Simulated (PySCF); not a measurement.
Spin–spin coupling calculation of C3H2F6O

System: C3H2F6O.
Method: B3LYP/pcSseg-1 H:pcJ-1 F:pcJ-1 indirect spin-spin coupling, non-relativistic, gas phase (PySCF 2.14.0).

The geometry comes from this level: PBE0-D3(BJ)/def2-SVP.

Figures and captions count atoms from 1; the log counts them from 0 in places.

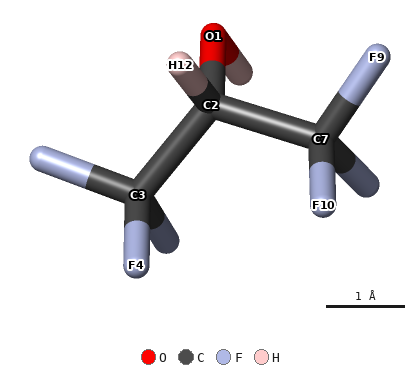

The structure (stick view, seen at a tilt; atoms are numbered from 1 in the order of the input). Bond lengths as drawn: C–C 1.53 Å, C–F 1.33 to 1.34 Å, C–H 1.10 Å, C–O 1.38 Å and H–O 0.97 Å.

Input file
```
{"job": {"xc": "B3LYP", "basis": {"default": "pcSseg-1", "H": "pcJ-1", "F": "pcJ-1"}, "nuclei": ["H", "F", "P", "Si", "B"], "kind": "j"}, "charge": 0, "multiplicity": 1}
O      0.409462     1.386972    -0.828722
C      0.068904     0.518786     0.193582
C     -1.326096    -0.062869    -0.053479
F     -1.679893    -0.949462     0.868363
F     -2.224100     0.914702    -0.056342
F     -1.369608    -0.660208    -1.249958
C      1.158884    -0.541631     0.373385
F      1.319478    -1.238231    -0.756641
F      2.313585     0.051555     0.651602
F      0.881440    -1.394056     1.352850
H      0.429676     0.883007    -1.653487
H      0.019467     1.090752     1.132819
```

The first line tells a small driver script what to run in PySCF; the rest is the geometry in Å.

Launch command:
```bash
OMP_NUM_THREADS=1 python <driver script> task.json out
```

The program's output
```
coarse grid: 12104 points
cycle   1  E = -789.3797929861  dE =  1.875e+00  |g| = 1.417e+00  |ddm| = 2.941e+00
cycle   2  E = -788.8457721627  dE =  5.340e-01  |g| = 2.372e+00  |ddm| = 1.971e+00
cycle   3  E = -789.6981768219  dE = -8.524e-01  |g| = 9.893e-02  |ddm| = 1.333e+00
cycle   4  E = -789.6989776716  dE = -8.008e-04  |g| = 7.934e-02  |ddm| = 1.131e-01
cycle   5  E = -789.7000272168  dE = -1.050e-03  |g| = 1.386e-02  |ddm| = 4.844e-02
cycle   6  E = -789.7000516376  dE = -2.442e-05  |g| = 4.680e-03  |ddm| = 9.887e-03
cycle   7  E = -789.7000556701  dE = -4.033e-06  |g| = 4.282e-04  |ddm| = 3.410e-03
final grid: 125200 points
cycle   8  E = -789.7977618341  dE = -2.412e-04  |g| = 6.986e-03  |ddm| = 2.299e-02
cycle   9  E = -789.7977534507  dE =  8.383e-06  |g| = 1.016e-02  |ddm| = 8.679e-03
cycle  10  E = -789.7977685186  dE = -1.507e-05  |g| = 4.662e-04  |ddm| = 5.268e-03
cycle  11  E = -789.7977685311  dE = -1.252e-08  |g| = 3.590e-04  |ddm| = 5.027e-04
cycle  12  E = -789.7977685548  dE = -2.368e-08  |g| = 5.400e-05  |ddm| = 2.577e-04
cycle  13  E = -789.7977685552  dE = -3.938e-10  |g| = 1.670e-05  |ddm| = 3.387e-05
```

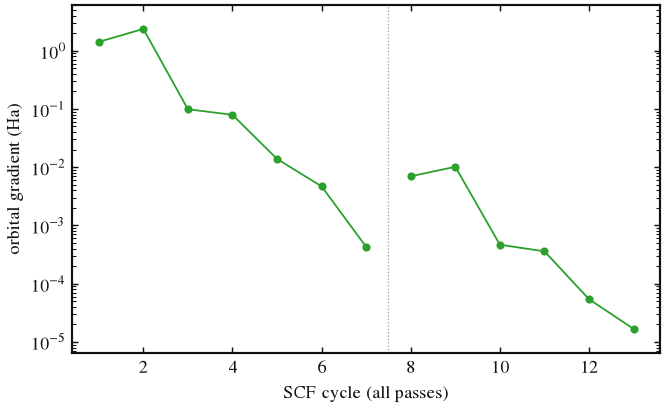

Convergence of the self-consistent field: orbital gradient against the SCF cycle. The dotted line marks the change from a coarse to the final integration grid. The first 7 cycles use a coarse grid, the final grid takes over at cycle 8, and the field converges after 13 cycles in all.

```
converged SCF energy = -789.7977685552

Indirect spin-spin couplings (Hz)
  i      j    bonds     total        FC       PSO       DSO        SD
  3 F    4 F    2     64.120    35.412   -21.476    -0.174    50.358
  3 F    5 F    2     63.489    35.376   -21.030     0.001    49.143
  3 F    7 F    4      1.357    -0.350     2.641    -0.118    -0.816
  3 F    8 F    4      1.988     2.475     0.735    -1.025    -0.197
  3 F    9 F    4     43.186    52.274   -13.333     1.430     2.815
  3 F   10 H    4     -1.727    -0.818     0.685    -1.411    -0.183
  3 F   11 H    3     -2.025    -2.464     0.336     0.493    -0.390
  4 F    5 F    2     61.269    39.419   -28.584    -0.090    50.524
  4 F    7 F    4      3.274     4.693     0.073    -1.120    -0.372
  4 F    8 F    4      9.761     6.812    -0.364    -1.094     4.407
  4 F    9 F    4      2.019     2.745     0.395    -0.981    -0.139
  4 F   11 H    3      3.329     2.983     0.120     0.768    -0.541
  5 F    7 F    4     17.014    20.631    -6.309     1.264     1.427
  5 F    8 F    4      3.297     4.884    -0.105    -1.093    -0.388
  5 F    9 F    4      1.750    -0.370     2.716    -0.281    -0.315
  5 F   10 H    4     -1.019    -0.923    -2.217     2.505    -0.383
  5 F   11 H    3     14.991    15.234     1.545    -1.824     0.036
  7 F    8 F    2     61.455    39.689   -28.643    -0.089    50.497
  7 F    9 F    2     62.880    35.042   -21.437    -0.003    49.279
  7 F   10 H    4     -0.593    -0.467    -2.094     2.315    -0.347
  7 F   11 H    3     16.245    16.513     1.517    -1.826     0.042
  8 F    9 F    2     64.968    35.344   -20.628    -0.178    50.430
  8 F   11 H    3      2.564     2.138     0.238     0.693    -0.505
  9 F   10 H    4     -1.721    -0.861     0.750    -1.455    -0.154
  9 F   11 H    3     -1.754    -2.149     0.252     0.592    -0.449
 10 H   11 H    3     17.578    18.003     3.390    -3.816         -
```

Key numbers

| quantity | value |
| --- | --- |
| outcome | converged |
| total energy | −789.797769 hartree |
| HOMO | −9.18 eV |
| LUMO | 0.71 eV |
| dipole moment | 0.42 D |
| hardware | 1 CPU thread, shared host |
| wall time | 54 s |
| peak memory | 1 GiB |

Hardware used: one thread of Intel Xeon 6975P-C. The machine was shared with other jobs.
